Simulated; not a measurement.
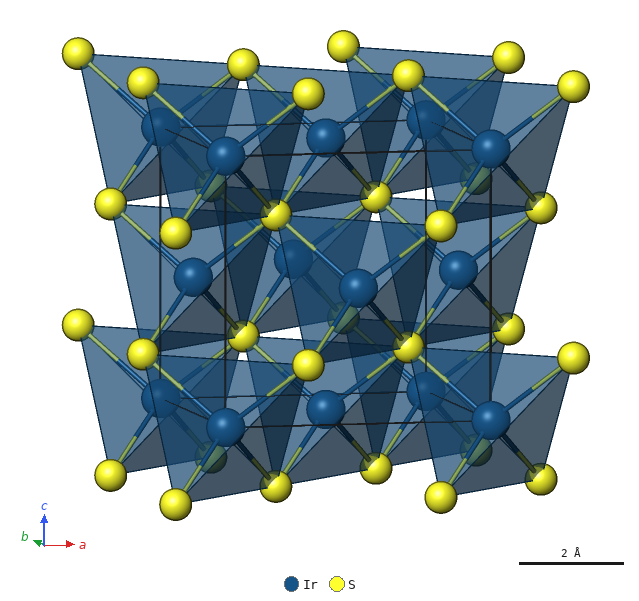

Shown here is a polyhedral view of the crystal, taken slightly off an axis. Atoms at the boundary of the conventional unit cell (the box) are drawn once for each face, edge or corner they touch. A few atoms beyond the faces are included.

IrS, zinc blende (sphalerite type), space group F-43m (No. 216), a = 5.273 Å, b = 5.273 Å, c = 5.273 Å, α = 90.00°, β = 90.00°, γ = 90.00°. Provenance: a structure type filled with these elements by a generator (whether the compound takes this form wasn't checked). Earlier steps of the study, as a rule a relaxation of our own, may have changed the cell and positions, so they can lie some per cent off the listed ones. It went into a calculation with the program.

This one geometry was computed with an electronic-structure code (DFT, plane waves, PAW) at five levels of theory: r2SCAN, LDA, PBE with spin-orbit coupling, PBE and PBEsol.

Which level gives the highest pressure at this volume, and what does that say about its equilibrium volume?

Answer. Highest: PBE with spin-orbit coupling (0.4 GPa) and PBE (0.0 GPa), which points to the largest equilibrium volume. Lowest, with the smallest volume: LDA (-8.4 GPa). Levels within 0.5 GPa of each other can't be told apart.

How does the band gap change with the level of theory?

Answer. All levels give a metal.

Collect the results in a table.

Answer.
| level | cutoff (eV) | k-mesh of the run's cell | gap (eV) | pressure (GPa) |
| --- | --- | --- | --- | --- |
| r2SCAN | 500 | 10×10×10 | metal | -3.3 |
| LDA | 420 | 10×10×10 | metal | -8.4 |
| PBE with spin-orbit coupling | 420 | 10×10×10 | metal | 0.4 |
| PBE | 420 | 10×10×10 | metal | 0.0 |
| PBEsol | 420 | 10×10×10 | metal | -5.6 |

Gaps are taken on the k-mesh, the band path or extra points of each run.

Wall time of the runs with 2 atoms in the input: LDA single point, 1.5 s; PBEsol single point, 1.5 s; PBE single point, 1.5 s; r2SCAN single point, 3.3 s; PBE single point with spin-orbit coupling, 7.7 s. They ran on 2 threads of Arm Neoverse V2. Launch command: `dft run input.yaml --threads 2 --pin off --max-ram 2662MiB --backend cpu --events-out ev --progress --plain --runs-dir out`. This isn't a like-for-like benchmark. The hosts were shared, and the program was a development build.
